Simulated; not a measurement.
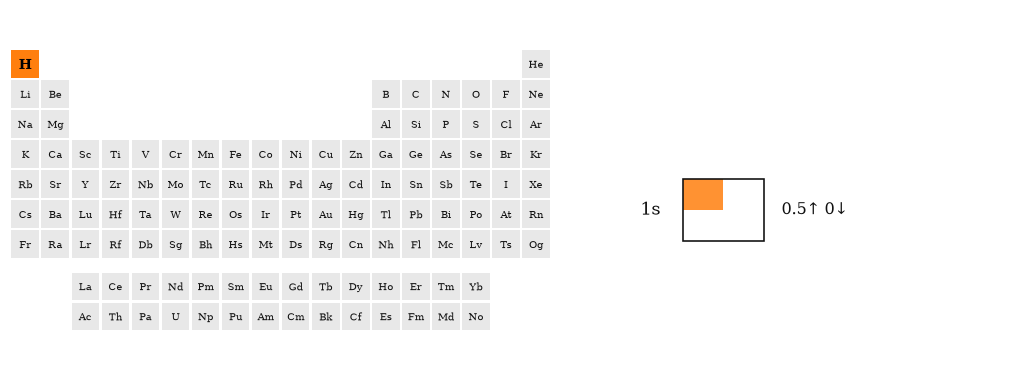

Figure 1. Left, the place of hydrogen in the periodic table; right, the outer shells as the input fills them: a box for each of the 2l + 1 orbitals, shaded by the share of the shell that is filled, up spin in the upper half and down spin in the lower, with the electron count at the right.

**Run report: H (charge +0.5), atomic calculation**

H (charge +0.5), configuration 1s0.5 1s0. Level asked for: scalar-relativistic Kohn-Sham, SCAN, spin-polarised, spherical densities, finite nucleus (a radial solver).

### Outcome

| quantity | value |
| --- | --- |
| outcome | not converged |
| total energy | 18178716413971240554365815095296.0000 hartree |
| kinetic energy | −7790878463251878906316462227456.0000 hartree |
| electron–nucleus energy | −2265640290013500.0000 hartree |
| Hartree energy | 25969594878083300234110601003008.0000 hartree |
| exchange–correlation energy | −860179236794156056576.0000 hartree |
| SCF iterations | 7 |
| hardware | 1 CPU thread, shared host |

### What went wrong

The run did not meet its convergence test in 7 iterations, so its last values are not results.

### Input file
```
Z 1
configuration 1s0.5 1s0
relativity scalar-relativistic
functional scan,scan
spin polarised
nucleus finite rms 0.8783 fm
c 137.035999084
```

Energies in input and log are in hartree, lengths in bohr (the nuclear radius in fm).

### Output
```
Etot 1.817871641397124e+31
Ekin -7.790878463251879e+30
Encl -2265640290013500.0
Eh 2.59695948780833e+31
Exc -8.60179236794156e+20
err 2.9019099278845056e+23
it 7
```

The run behind this lasted 0.03 s of wall time on one thread (processor not recorded).
